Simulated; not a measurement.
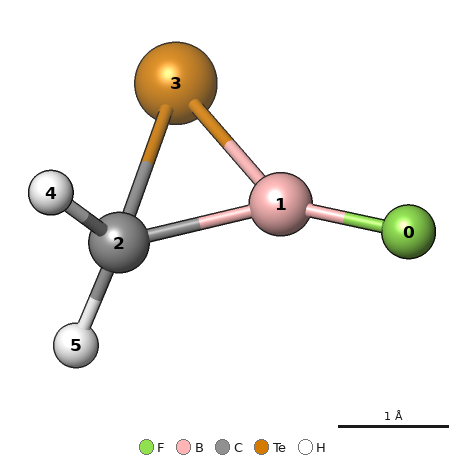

Starting geometry of the run. Atoms are numbered from 0, in the order of the input.

The calculation was set up as follows.

```yaml
crystal:
  periodic: [false, false, false]
  atoms:
    - {symbol: F, position_ang: [-0.133189, -2.083719, 0.395009]}
    - {symbol: B, position_ang: [-0.277624, -0.840388, 0.026285]}
    - {symbol: C, position_ang: [0.409285, 0.511750, 0.095002]}
    - {symbol: Te, position_ang: [-1.563403, 0.473977, -0.993965]}
    - {symbol: H, position_ang: [1.237277, 0.756387, -0.563759]}
    - {symbol: H, position_ang: [0.369753, 1.117895, 0.995229]}
basis:
  gaussian: {orbitals: def2-SVP}
hamiltonian: {xc: {name: r2SCAN}, dispersion: rvv10}
md: {timestep: 2 fs, n_steps: 30, ensemble: nve, temperature: 300, initial_velocities: maxwell_boltzmann, seed: 88}
```

Command:

```sh
dft run in.yaml --threads 2 --pin off --events-out ev --progress --plain --max-ram 4352MiB
```

What the program printed (its end):

```
mean field -11752.07509380 eV, -431.8807938544 hartree, gradient 9.3e-6 eV, S^2 0.000000; 1 other end points of the search recorded, 0 dependent functions left out
the calculation of the forces begins
reference -11752.07510158 eV, -431.8807941405 hartree; 23, 23 occupied and 55, 55 virtual orbitals, 896 factors
md step    30: t =    60.00 fs  T =   202.8 K  F+E_penalty+E_count = -11752.07509380 eV  E_kin = 0.104839 eV  conserved = -11751.97025474 eV  (28 SCF iters)
Total energy: -11752.07510158 eV, -431.8807941405 hartree
Atom 0 at    -0.128652    -2.084918     0.386441 Å, force    -0.103707     0.489839    -0.104531 eV/Å
Atom 1 at    -0.277961    -0.810491     0.051400 Å, force    -0.177372    -1.413727     0.187072 eV/Å
Atom 2 at     0.462631     0.484715     0.114547 Å, force    -1.327557     0.616619     1.136456 eV/Å
Atom 3 at    -1.568946     0.474021    -0.996736 Å, force    -0.085357     0.042497    -0.182474 eV/Å
Atom 4 at     1.271709     0.716476    -0.514279 Å, force     1.419869     0.401849    -1.078237 eV/Å
Atom 5 at     0.319407     1.176302     0.955820 Å, force     0.274124    -0.137079     0.041713 eV/Å
Dipole moment:     0.183645     0.184058     0.077291 e Å
```

The calculation finished and met its thresholds.

Cost: the run behind this (6 atoms in its input) took 1.9 min of wall time on 2 threads of Arm Neoverse V1. The host was shared, so the time is rough. The program was a development build.
